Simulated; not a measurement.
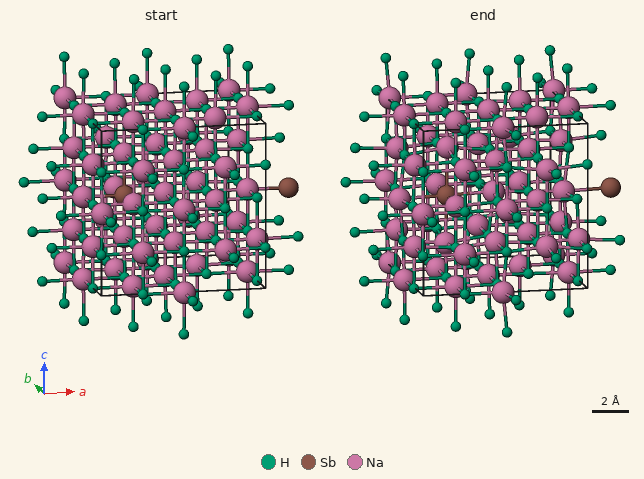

The structure of a defect cell of composition H$_{30}$SbNa$_{32}$ (cell charge +1) before (left) and after (right) a relaxation, at one scale.

Style: ball-and-stick. Shown: the cell of the calculation (origin shifted), from a free direction.

Method: DFT, PBEsol, PAW, plane waves. Set-up: plane-wave cutoff 420 eV; k-point mesh 1 × 1 × 1; mesh shifted by (0.25, 0.25, 0.25); no spin polarisation; atoms relaxed in a fixed cell; force threshold 0.03 eV/Å; at most 80 steps.

Q: What changed between the two?

A: Over 6 geometry steps the energy falls by 3.992 eV per cell of the calculation. The largest force component goes from 3.5 to 0.014 eV/Å. The largest moves, 0.41 Å, are those of Na atoms. By element the largest moves are Na 0.41 Å, H 0.24 Å, Sb 0.01 Å. The cell stays as it was. Among the contacts that change: H–Na 2.439 → 2.031 Å, Na–Sb 2.374 → 2.767 Å, H–Na 2.408 → 2.031 Å, Na–Sb 2.398 → 2.767 Å. Among the angles between lasting bonds that change: Na–H–Na 88.4° → 101.6°, Na–H–Na 88.8° → 101.6°, Na–H–Na 89.0° → 100.7°. The run took 12 s on 1 × NVIDIA GB300 Max-Q with 8 threads of Arm Neoverse-V2, peak memory 1.7 GiB.

Limits of the set-up: the cell is charged, on a uniform background, and energies carry no finite-size correction.
